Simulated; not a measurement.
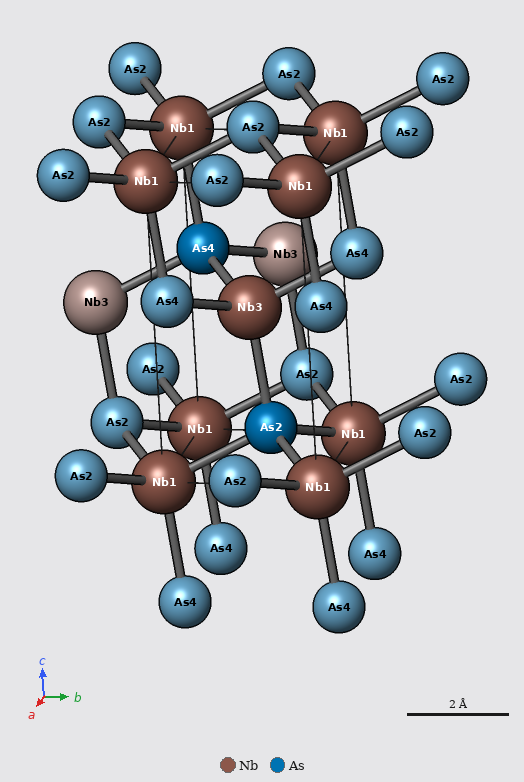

Fig. 1: The input geometry (ball-and-stick view of the reduced cell, seen slightly off an axis; neighbours outside the cell are drawn fainter; atoms are numbered from 1 in the order of the input). An atom can appear more than once, as a periodic image. Near neighbours in the periodic cell (some may lie outside the picture): Nb has 4 As at 2.49 Å; As has 4 Nb at 2.49 Å.

**Geometry relaxation of NbAs (part 1 of 2)**

The run: geometry relaxation of NbAs (F-43m, 4 atoms in the cell). Method and program: DFT PBEsol, scalar-relativistic, plane waves, PAW.

The structure was built on a prototype by a generator; it need not be a known phase. The run did not end well. It belongs to a series of runs on one base structure; here: antiferromagnetic, doubled cell, propagation vector (0, 0, 1/2). Figures and captions count atoms from 1; the log counts them from 0 in places.

The input
```yaml
crystal:
  lattice:
    - [0.0, 2.8723581278, 2.8723581278]
    - [2.8723581278, 0.0, 2.8723581278]
    - [5.7447162557, 5.7447162557, 0.0]
  atoms:
    - { symbol: Nb, position: [1.0, 0.0, 0.0], spin: 1.0 }
    - { symbol: As, position: [0.25, 0.25, 0.125] }
    - { symbol: Nb, position: [1.0, 0.0, 0.5], spin: -1.0 }
    - { symbol: As, position: [0.25, 0.25, 0.625] }
basis:
  ecutwfc: 420
kpoints:
  mp_grid: { grid: [12, 12, 6] }
hamiltonian:
  xc: pbesol
scf:
  occupations: { method: gaussian, width: 0.1 }
  lower_state_search: "off"
output:
  forces: true
  stress: true
  eigenvalues: true
  populations: true
magnetization:
  spin_polarized: true
relax:
  adjacent_minimum: "off"
  f_tol: 0.01
  max_steps: 60
  cell: { stress_tol: 0.05 }
```

Launched with:
```bash
dft run input.yaml --threads 1 --pin off --max-ram 2560MiB --backend cpu --events-out ev --progress --plain --runs-dir out
```

What the program printed
```
Engine: dft, x86_64-unknown-linux-gnu
Pseudopotentials: kind: paw
Pseudopotential: Nb, paw, valence charge 13, recommended cutoff 420 eV (normal), Nb.paw
Pseudopotential: As, paw, valence charge 15, recommended cutoff 420 eV (normal), As.paw
Functional definition: PBEsol
  exchange = pbesol_x
  correlation = pbesol_c
Crystal: 4 atoms, lattice volume = 94.793 Å³
Basis set: ecut = 420 eV, 1853 PW (Γ), exchange–correlation on 60×60×120 points (8 copies of the dense FFT grid, shifted against one another)
Bands: 35, of which v1, the nominal top of the filled ones, is band 28 counted from 1 (27 counted from 0)
Symmetry: 6 space group operations
Space group: R3m (ITA 160), of the structure as read, at distance tolerance 4.6e-5 Å
Magnetic group: BNS 160.68 (UNI 1298), of the structure as read, at distance tolerance 4.6e-5 Å
k-points: 98 of 864 (time reversal used)
Non-local potential: Nb, projectors of the file, l = 0: 3, l = 1: 2, l = 2: 2, l = 3: 1
Non-local potential: As, projectors of the file, l = 0: 2, l = 1: 2, l = 2: 3, l = 3: 1
PAW form: soft (Blöchl's): semilocal exchange-correlation on the pseudo side does not see the compensation charge
PAW frozen core: Nb, regenerated for the run's functional, and the local potential with it (the file was generated under x = pbe(κ = 0.804, μ = 0.2195149727645171), c = pbe(β = 0.06672455060314922))
PAW frozen core: As, regenerated for the run's functional, and the local potential with it (the file was generated under x = pbe(κ = 0.804, μ = 0.2195149727645171), c = pbe(β = 0.06672455060314922))
PAW one-centre angular grid: Nb, 590 points (default); XC on 64 Gauss nodes
PAW one-centre angular grid: As, 590 points (default); XC on 64 Gauss nodes
Initial density: superposition of atomic densities (chi_scale 0.1, normalization cell)
Starting moments: Σ|m| = 2 μB on 2 of 4 sites
Starting magnetic order: antiferromagnet; a translation exchanges its spin sublattices: spin-degenerate at every k-point
Initial wavefunctions: pseudopotential atomic-orbital guess
Functional: x = pbesol(κ = 0.804, μ = 0.12345679012345678), c = pbesol(β = 0.046)
SCF iter   1: F=—  HF=-18617.617545 eV  |F-HF|=—  |Δ(HF+E_count)|=         —  Δρ=4.14e-2 (↑4.14e-2 ↓4.14e-2)  dr2=8.16e0  dr2_m=4.22e-1  M=0.000 μB ∫|m|=0.950 μB  β_m=0.30  ethr=3.10e-3  ⟨swp⟩=5.8  Hψ=13704  notcnv=0
preconditioner: auto → Kerker (q_TF=auto, 2.499 Å⁻¹)  [metal: Δε(μ)=0.008 eV  Ē_g=6.952 eV  σ=0.100 eV  W_gap=0.05  n_scr=28 (ndim 8)  ℏωp=17.1 eV  f_vac=0.000  D(μ)=3.78/eV (n_scr^D=28)]
spin=Collinear: Kerker preconditioning applied to the charge; magnetization (m = ρ↑ − ρ↓) channel mixes plain (no charge-response kernel on spin).
SCF iter   2: F=—  HF=-18616.313025 eV  |F-HF|=—  |Δ(HF+E_count)|=    1.30e0  Δρ=2.77e-2 (↑2.77e-2 ↓2.77e-2)  dr2=3.32e0  dr2_m=2.04e-1  M=0.000 μB ∫|m|=0.960 μB  β_m=0.30  ethr=3.10e-3  ⟨swp⟩=2.1  Hψ=5271  notcnv=0  defer=126
SCF iter   3: F=—  HF=-18615.503861 eV  |F-HF|=—  |Δ(HF+E_count)|=   8.09e-1  Δρ=1.19e-2 (↑1.19e-2 ↓1.19e-2)  dr2=1.21e-1  dr2_m=8.01e-2  M=0.000 μB ∫|m|=1.074 μB  β_m=0.30  ethr=3.10e-3  ⟨swp⟩=3.2  Hψ=5821  notcnv=0  defer=126
SCF iter   4: F=—  HF=-18615.513607 eV  |F-HF|=—  |Δ(HF+E_count)|=   9.75e-3  Δρ=8.40e-3 (↑8.40e-3 ↓8.40e-3)  dr2=5.83e-2  dr2_m=4.90e-2  M=0.000 μB ∫|m|=1.010 μB  β_m=0.30  ethr=2.17e-4  ⟨swp⟩=2.2  Hψ=7345  notcnv=0  defer=106
SCF iter   5: F=—  HF=-18615.514926 eV  |F-HF|=—  |Δ(HF+E_count)|=   1.32e-3  Δρ=5.59e-3 (↑5.59e-3 ↓5.59e-3)  dr2=3.83e-3  dr2_m=2.63e-2  M=0.000 μB ∫|m|=0.993 μB  β_m=0.30  ethr=1.04e-4  ⟨swp⟩=2.0  Hψ=4698  notcnv=0  defer=106
SCF iter   6: F=—  HF=-18615.518596 eV  |F-HF|=—  |Δ(HF+E_count)|=   3.67e-3  Δρ=4.28e-3 (↑4.28e-3 ↓4.28e-3)  dr2=1.85e-3  dr2_m=1.56e-2  M=0.000 μB ∫|m|=0.962 μB  β_m=0.30  ethr=6.84e-6  ⟨swp⟩=2.0  Hψ=6102  notcnv=0  defer=106
SCF iter   7: F=—  HF=-18615.521530 eV  |F-HF|=—  |Δ(HF+E_count)|=   2.93e-3  Δρ=3.19e-3 (↑3.19e-3 ↓3.19e-3)  dr2=1.99e-4  dr2_m=8.78e-3  M=0.000 μB ∫|m|=0.945 μB  β_m=0.30  ethr=3.30e-6  ⟨swp⟩=2.0  Hψ=4614  notcnv=0  defer=106
Mixer restart at iter 7: flushing history
spin-set hold released at iteration 7 (site moments contracting): the magnetisation degrees of freedom join the quasi-Newton model from the next iteration; the mixer history was flushed
SCF iter   8: F=—  HF=-18615.523140 eV  |F-HF|=—  |Δ(HF+E_count)|=   1.61e-3  Δρ=2.44e-3 (↑2.44e-3 ↓2.44e-3)  dr2=1.21e-4  dr2_m=5.14e-3  M=0.000 μB ∫|m|=0.927 μB  β_m=0.65  ethr=3.54e-7  ⟨swp⟩=2.0  Hψ=5908  notcnv=0  defer=106
SCF iter   9: F=—  HF=-18615.525993 eV  |F-HF|=—  |Δ(HF+E_count)|=   2.85e-3  Δρ=4.21e-4 (↑4.21e-4 ↓4.21e-4)  dr2=3.36e-5  dr2_m=1.49e-4  M=0.000 μB ∫|m|=0.858 μB  β_m=0.62  ethr=2.17e-7  ⟨swp⟩=2.8  Hψ=6276  notcnv=0  defer=106
SCF iter  10: F=—  HF=-18615.526118 eV  |F-HF|=—  |Δ(HF+E_count)|=   1.24e-4  Δρ=2.74e-4 (↑2.74e-4 ↓2.74e-4)  dr2=3.53e-6  dr2_m=6.43e-5  M=0.000 μB ∫|m|=0.835 μB  β_m=0.81  ethr=5.99e-8  ⟨swp⟩=2.0  Hψ=6045  notcnv=0  defer=106
SCF iter  11: F=—  HF=-18615.526399 eV  |F-HF|=—  |Δ(HF+E_count)|=   2.81e-4  Δρ=1.84e-4 (↑1.84e-4 ↓1.84e-4)  dr2=1.67e-6  dr2_m=2.90e-5  M=0.000 μB ∫|m|=0.781 μB  β_m=0.91  ethr=6.31e-9  ⟨swp⟩=3.0  Hψ=7135  notcnv=0  defer=106
SCF iter  12: F=—  HF=-18615.526542 eV  |F-HF|=—  |Δ(HF+E_count)|=   1.43e-4  Δρ=1.23e-4 (↑1.23e-4 ↓1.23e-4)  dr2=2.96e-6  dr2_m=1.28e-5  M=0.000 μB ∫|m|=0.739 μB  β_m=0.95  ethr=2.98e-9  ⟨swp⟩=3.0  Hψ=7760  notcnv=0  defer=106
SCF iter  13: F=—  HF=-18615.526648 eV  |F-HF|=—  |Δ(HF+E_count)|=   1.06e-4  Δρ=1.89e-5 (↑1.89e-5 ↓1.89e-5)  dr2=6.49e-7  dr2_m=2.08e-7  M=0.000 μB ∫|m|=0.664 μB  β_m=0.98  ethr=2.98e-9  ⟨swp⟩=3.2  Hψ=8986  notcnv=0  defer=106
SCF iter  14: F=—  HF=-18615.526650 eV  |F-HF|=—  |Δ(HF+E_count)|=   1.71e-6  Δρ=5.39e-6 (↑5.39e-6 ↓5.39e-6)  dr2=1.21e-7  dr2_m=8.88e-9  M=0.000 μB ∫|m|=0.653 μB  β_m=0.99  ethr=1.16e-9  ⟨swp⟩=2.7  Hψ=6265  notcnv=0  defer=106
iter 15 did not close the SCF: its close was put off for a magnetic moment that had not settled (scf_convergence_deferred on its scf_iter line)
SCF iter  15: F=-18615.526650 eV  HF=-18615.526650 eV  |F-HF|=3.54e-9  |Δ(HF+E_count)|=   3.96e-8  Δρ=1.93e-6 (↑1.93e-6 ↓1.93e-6)  dr2=9.61e-9  dr2_m=1.58e-9  M=0.000 μB ∫|m|=0.652 μB  β_m=0.99  ethr=1.79e-10  ⟨swp⟩=10.4  Hψ=13624  notcnv=0
iter 16 did not close the SCF: its close was put off for a magnetic moment that had not settled (scf_convergence_deferred on its scf_iter line)
SCF iter  16: F=-18615.526650 eV  HF=-18615.526650 eV  |F-HF|=1.96e-10  |Δ(HF+E_count)|=   9.72e-9  Δρ=5.28e-7 (↑5.28e-7 ↓5.28e-7)  dr2=4.90e-10  dr2_m=1.76e-10  M=0.000 μB ∫|m|=0.652 μB  β_m=1.00  ethr=1.72e-11  ⟨swp⟩=1.0  Hψ=9966  notcnv=0
SCF iter  17: F=-18615.526650 eV  HF=-18615.526650 eV  |F-HF|=2.18e-11  |Δ(HF+E_count)|=   1.22e-9  Δρ=1.52e-7 (↑1.52e-7 ↓1.52e-7)  dr2=3.74e-11  dr2_m=1.54e-11  M=0.000 μB ∫|m|=0.653 μB  ethr=1.00e-12  ⟨swp⟩=1.0  Hψ=10897  notcnv=0
SCF 1 converged in 17 iterations: F = -18615.526650 eV  dr2 = 3.74e-11
  greatest PAW one-centre occupation: 0.999 electrons in one spin orbital (limit 2), on the As atom at site 3 (counted from 0), in its partial waves of l = 2
relax step   1: F+E_penalty+E_count = -18615.52665012 eV  Δ(F+E_penalty+E_count) = +0.000e0 eV  max|allowed force component| = 9.785e-3 eV/Å  Δτ_max = 0.0000 Å  P = +0.120 GPa  Ω = 94.793 Å³  (17 SCF iters, dr2 threshold 1.00e-7 eV, accepted)
Crystal: 4 atoms, lattice volume = 94.957 Å³
Initial density: handed on by an earlier stage of this run
Starting moments: Σ|m| = 2 μB on 2 of 4 sites; this step starts from the density that it was given
Initial wavefunctions: those handed on with the density
iter 1 solved again at ethr=3.04e-8 eV; its pass at ethr=3.10e-3 eV (dr2=1.70e-5 eV) is discarded
SCF iter   1: F=—  HF=-18615.526697 eV  |F-HF|=—  |Δ(HF+E_count)|=         —  Δρ=8.65e-5 (↑8.65e-5 ↓8.65e-5)  dr2=1.53e-5  dr2_m=2.91e-6  M=0.000 μB ∫|m|=0.654 μB  β_m=0.30  ethr=3.04e-8  ⟨swp⟩=2.3  Hψ=14612  notcnv=0
preconditioner: auto → Kerker (q_TF=auto, 2.498 Å⁻¹)  [metal: Δε(μ)=0.006 eV  Ē_g=6.064 eV  σ=0.100 eV  W_gap=0.03  n_scr=28 (ndim 8)  ℏωp=17.0 eV  f_vac=0.005  D(μ)=4.54/eV (n_scr^D=36)]
spin=Collinear: Kerker preconditioning applied to the charge; magnetization (m = ρ↑ − ρ↓) channel mixes plain (no charge-response kernel on spin).
SCF iter   2: F=—  HF=-18615.526696 eV  |F-HF|=—  |Δ(HF+E_count)|=   1.04e-6  Δρ=6.65e-5 (↑6.65e-5 ↓6.65e-5)  dr2=7.74e-6  dr2_m=1.94e-6  M=0.000 μB ∫|m|=0.655 μB  β_m=0.65  ethr=2.73e-8  ⟨swp⟩=1.0  Hψ=3430  notcnv=0
SCF iter   3: F=—  HF=-18615.526697 eV  |F-HF|=—  |Δ(HF+E_count)|=   5.68e-7  Δρ=2.62e-5 (↑2.62e-5 ↓2.62e-5)  dr2=3.75e-7  dr2_m=5.32e-7  M=0.000 μB ∫|m|=0.658 μB  β_m=0.69  ethr=1.38e-8  ⟨swp⟩=2.0  Hψ=4350  notcnv=0
SCF iter   4: F=—  HF=-18615.526697 eV  |F-HF|=—  |Δ(HF+E_count)|=   7.47e-7  Δρ=2.13e-5 (↑2.13e-5 ↓2.13e-5)  dr2=3.33e-8  dr2_m=3.86e-7  M=0.000 μB ∫|m|=0.660 μB  β_m=0.84  ethr=1.55e-10  ⟨swp⟩=4.7  Hψ=12005  notcnv=0
SCF iter   5: F=—  HF=-18615.526699 eV  |F-HF|=—  |Δ(HF+E_count)|=   1.17e-6  Δρ=1.78e-5 (↑1.78e-5 ↓1.78e-5)  dr2=7.35e-9  dr2_m=2.75e-7  M=0.000 μB ∫|m|=0.663 μB  β_m=0.92  ethr=5.94e-11  ⟨swp⟩=5.0  Hψ=12933  notcnv=0
SCF iter   6: F=—  HF=-18615.526700 eV  |F-HF|=—  |Δ(HF+E_count)|=   1.67e-6  Δρ=1.18e-5 (↑1.18e-5 ↓1.18e-5)  dr2=3.25e-8  dr2_m=1.17e-7  M=0.000 μB ∫|m|=0.669 μB  β_m=0.42  ethr=1.31e-11  ⟨swp⟩=5.9  Hψ=14522  notcnv=0
iter 7 did not close the SCF: its close was put off for a magnetic moment that had not settled (scf_convergence_deferred on its scf_iter line)
SCF iter   7: F=-18615.526701 eV  HF=-18615.526701 eV  |F-HF|=3.80e-8  |Δ(HF+E_count)|=   7.68e-7  Δρ=7.02e-6 (↑7.02e-6 ↓7.02e-6)  dr2=1.88e-8  dr2_m=4.04e-8  M=0.000 μB ∫|m|=0.673 μB  β_m=0.93  ethr=1.31e-11  ⟨swp⟩=5.3  Hψ=13084  notcnv=0
SCF iter   8: F=-18615.526701 eV  HF=-18615.526701 eV  |F-HF|=6.04e-10  |Δ(HF+E_count)|=   3.85e-7  Δρ=7.28e-7 (↑7.28e-7 ↓7.28e-7)  dr2=2.38e-9  dr2_m=3.38e-11  M=0.000 μB ∫|m|=0.678 μB  ethr=1.31e-11  ⟨swp⟩=1.8  Hψ=13175  notcnv=0
SCF 2 converged in 8 iterations: F = -18615.526701 eV  dr2 = 2.38e-9
relax step   2: F+E_penalty+E_count = -18615.52670141 eV  Δ(F+E_penalty+E_count) = -5.129e-5 eV  max|allowed force component| = 1.246e-5 eV/Å  Δτ_max = 0.0009 Å  P = -0.045 GPa  Ω = 94.957 Å³  energy of the carried Pulay correction = -1.740e-5 eV  (8 SCF iters, dr2 threshold 8.66e-8 eV, accepted)
[... from here on the SCF iterations and repeated set-up lines of each step are left out, up to the last step ...]
SCF 3 converged in 9 iterations: F = -18615.526756 eV  dr2 = 5.77e-12
relax step   3: F+E_penalty+E_count = -18615.52675591 eV  Δ(F+E_penalty+E_count) = -5.449e-5 eV  max|allowed force component| = 1.321e-3 eV/Å  Δτ_max = 0.0010 Å  P = -0.013 GPa  Ω = 94.926 Å³  energy of the carried Pulay correction = -1.413e-5 eV  (9 SCF iters, dr2 threshold 2.01e-8 eV, accepted)
SCF 4 converged in 9 iterations: F = -18615.526933 eV  dr2 = 3.01e-10
relax step   4: F+E_penalty+E_count = -18615.52693330 eV  Δ(F+E_penalty+E_count) = -1.774e-4 eV  max|allowed force component| = 2.522e-3 eV/Å  Δτ_max = 0.0022 Å  P = -0.026 GPa  Ω = 94.938 Å³  energy of the carried Pulay correction = -1.546e-5 eV  (9 SCF iters, dr2 threshold 1.69e-8 eV, accepted)
SCF 5 converged in 9 iterations: F = -18615.527667 eV  dr2 = 1.32e-9
relax step   5: F+E_penalty+E_count = -18615.52766657 eV  Δ(F+E_penalty+E_count) = -7.333e-4 eV  max|allowed force component| = 5.858e-3 eV/Å  Δτ_max = 0.0045 Å  P = -0.026 GPa  Ω = 94.935 Å³  energy of the carried Pulay correction = -1.505e-5 eV  (9 SCF iters, dr2 threshold 6.51e-8 eV, accepted)
SCF 6 converged in 10 iterations: F = -18615.530603 eV  dr2 = 5.00e-10
relax step   6: F+E_penalty+E_count = -18615.53060288 eV  Δ(F+E_penalty+E_count) = -2.936e-3 eV  max|allowed force component| = 1.439e-2 eV/Å  Δτ_max = 0.0089 Å  P = -0.017 GPa  Ω = 94.896 Å³  energy of the carried Pulay correction = -1.089e-5 eV  (10 SCF iters, dr2 threshold 2.08e-7 eV, accepted)
SCF 7 converged in 10 iterations: F = -18615.542424 eV  dr2 = 2.32e-9
relax step   7: F+E_penalty+E_count = -18615.54242376 eV  Δ(F+E_penalty+E_count) = -1.182e-2 eV  max|allowed force component| = 3.783e-2 eV/Å  Δτ_max = 0.0181 Å  P = -0.050 GPa  Ω = 94.787 Å³  energy of the carried Pulay correction = +7.900e-7 eV  (10 SCF iters, dr2 threshold 4.00e-7 eV, accepted)
SCF 8 converged in 10 iterations: F = -18615.592328 eV  dr2 = 1.04e-8
relax step   8: F+E_penalty+E_count = -18615.59232763 eV  Δ(F+E_penalty+E_count) = -4.990e-2 eV  max|allowed force component| = 8.319e-2 eV/Å  Δτ_max = 0.0400 Å  P = -0.663 GPa  Ω = 94.762 Å³  energy of the carried Pulay correction = +3.457e-6 eV  (10 SCF iters, dr2 threshold 4.00e-7 eV, accepted)
SCF 9 converged in 11 iterations: F = -18615.791692 eV  dr2 = 6.40e-9
relax step   9: F+E_penalty+E_count = -18615.79169172 eV  Δ(F+E_penalty+E_count) = -1.994e-1 eV  max|allowed force component| = 2.385e-1 eV/Å  Δτ_max = 0.0790 Å  P = -1.717 GPa  Ω = 93.434 Å³  energy of the carried Pulay correction = +1.461e-4 eV  (11 SCF iters, dr2 threshold 4.00e-7 eV, accepted)
SCF 10 converged in 10 iterations: F = -18616.113894 eV  dr2 = 3.04e-8
relax step  10: F+E_penalty+E_count = -18616.11389420 eV  Δ(F+E_penalty+E_count) = -3.222e-1 eV  max|allowed force component| = 3.228e-1 eV/Å  Δτ_max = 0.0883 Å  P = -1.956 GPa  Ω = 90.267 Å³  energy of the carried Pulay correction = +4.940e-4 eV  (10 SCF iters, dr2 threshold 4.00e-7 eV, accepted)
SCF 11 converged in 11 iterations: F = -18616.514480 eV  dr2 = 2.59e-10
relax step  11: F+E_penalty+E_count = -18616.51448043 eV  Δ(F+E_penalty+E_count) = -4.006e-1 eV  max|allowed force component| = 4.584e-1 eV/Å  Δτ_max = 0.0921 Å  P = -1.821 GPa  Ω = 86.162 Å³  energy of the carried Pulay correction = +9.630e-4 eV  (11 SCF iters, dr2 threshold 4.00e-7 eV, accepted)
SCF 12 converged in 10 iterations: F = -18617.002102 eV  dr2 = 4.24e-11
relax step  12: F+E_penalty+E_count = -18617.00210190 eV  Δ(F+E_penalty+E_count) = -4.876e-1 eV  max|allowed force component| = 5.572e-1 eV/Å  Δτ_max = 0.1061 Å  P = -1.693 GPa  Ω = 81.483 Å³  energy of the carried Pulay correction = +1.524e-3 eV  (10 SCF iters, dr2 threshold 4.00e-7 eV, accepted)
SCF 13 converged in 9 iterations: F = -18617.531792 eV  dr2 = 1.56e-10
relax step  13: F+E_penalty+E_count = -18617.53179153 eV  Δ(F+E_penalty+E_count) = -5.297e-1 eV  max|allowed force component| = 6.018e-1 eV/Å  Δτ_max = 0.1189 Å  P = -1.413 GPa  Ω = 76.635 Å³  energy of the carried Pulay correction = +2.138e-3 eV  (9 SCF iters, dr2 threshold 4.00e-7 eV, accepted)
SCF 14 converged in 9 iterations: F = -18618.061160 eV  dr2 = 1.08e-10
relax step  14: F+E_penalty+E_count = -18618.06116014 eV  Δ(F+E_penalty+E_count) = -5.294e-1 eV  max|allowed force component| = 6.242e-1 eV/Å  Δτ_max = 0.1422 Å  P = -0.096 GPa  Ω = 71.513 Å³  energy of the carried Pulay correction = +2.826e-3 eV  (9 SCF iters, dr2 threshold 4.00e-7 eV, accepted)
SCF 15 converged in 10 iterations: F = -18618.570581 eV  dr2 = 1.25e-11
relax step  15: F+E_penalty+E_count = -18618.57058134 eV  Δ(F+E_penalty+E_count) = -5.094e-1 eV  max|allowed force component| = 3.983e-1 eV/Å  Δτ_max = 0.2000 Å  P = -0.963 GPa  Ω = 67.644 Å³  energy of the carried Pulay correction = +3.375e-3 eV  (10 SCF iters, dr2 threshold 4.00e-7 eV, accepted)
SCF 16 converged in 10 iterations: F = -18618.902106 eV  dr2 = 1.39e-11
relax step  16: F+E_penalty+E_count = -18618.90210645 eV  Δ(F+E_penalty+E_count) = -3.315e-1 eV  max|allowed force component| = 3.777e-1 eV/Å  Δτ_max = 0.2000 Å  P = +1.197 GPa  Ω = 64.372 Å³  energy of the carried Pulay correction = +3.859e-3 eV  (10 SCF iters, dr2 threshold 4.00e-7 eV, accepted)
SCF 17 converged in 9 iterations: F = -18618.929513 eV  dr2 = 2.36e-10
relax step  17: F+E_penalty+E_count = -18618.92951266 eV  Δ(F+E_penalty+E_count) = -2.741e-2 eV  max|allowed force component| = 2.704e-1 eV/Å  Δτ_max = 0.1970 Å  P = +4.702 GPa  Ω = 62.871 Å³  energy of the carried Pulay correction = +4.088e-3 eV  (9 SCF iters, dr2 threshold 4.00e-7 eV, accepted)
SCF 18 converged in 9 iterations: F = -18619.004644 eV  dr2 = 3.50e-11
relax step  18: F+E_penalty+E_count = -18619.00464375 eV  Δ(F+E_penalty+E_count) = -7.513e-2 eV  max|allowed force component| = 3.434e-2 eV/Å  Δτ_max = 0.0683 Å  P = -0.848 GPa  Ω = 64.571 Å³  energy of the carried Pulay correction = +3.829e-3 eV  (9 SCF iters, dr2 threshold 4.00e-7 eV, accepted)
SCF 19 converged in 8 iterations: F = -18619.008042 eV  dr2 = 6.07e-12
relax step  19: F+E_penalty+E_count = -18619.00804176 eV  Δ(F+E_penalty+E_count) = -3.398e-3 eV  max|allowed force component| = 1.671e-3 eV/Å  Δτ_max = 0.0122 Å  P = +0.023 GPa  Ω = 64.250 Å³  energy of the carried Pulay correction = +3.878e-3 eV  (8 SCF iters, dr2 threshold 4.00e-7 eV, accepted)
SCF 20 converged in 4 iterations: F = -18619.008044 eV  dr2 = 9.61e-10
relax step  20: F+E_penalty+E_count = -18619.00804433 eV  Δ(F+E_penalty+E_count) = -2.567e-6 eV  max|allowed force component| = 8.690e-5 eV/Å  Δτ_max = 0.0005 Å  P = -0.000 GPa  Ω = 64.259 Å³  energy of the carried Pulay correction = +3.876e-3 eV  (4 SCF iters, dr2 threshold 8.49e-9 eV, accepted)
Basis set: ecut = 420 eV, 1243 PW (Γ), exchange–correlation on 64×64×90 points (8 copies of the dense FFT grid, shifted against one another)
Initial wavefunctions: pseudopotential atomic-orbital guess (no wavefunctions were taken with the density)
the translation (0, 0, 0.5) carries every atom to within crystal.symmetry.tolerance of an atom of its element with the starting moment reversed, but both spin channels are solved: the dense FFT box has an odd point count along it
iter 1 solved again at ethr=2.15e-8 eV; its pass at ethr=3.10e-3 eV (dr2=1.20e-5 eV) is discarded
```

The PBEsol cell relaxation behind this (4 atoms in its input) was stopped at its time limit after 21 min of wall time on one thread of Intel Xeon at 2.7 GHz, with a peak memory of 0.68 GiB. The host was shared, so the time is rough. The program was a development build.
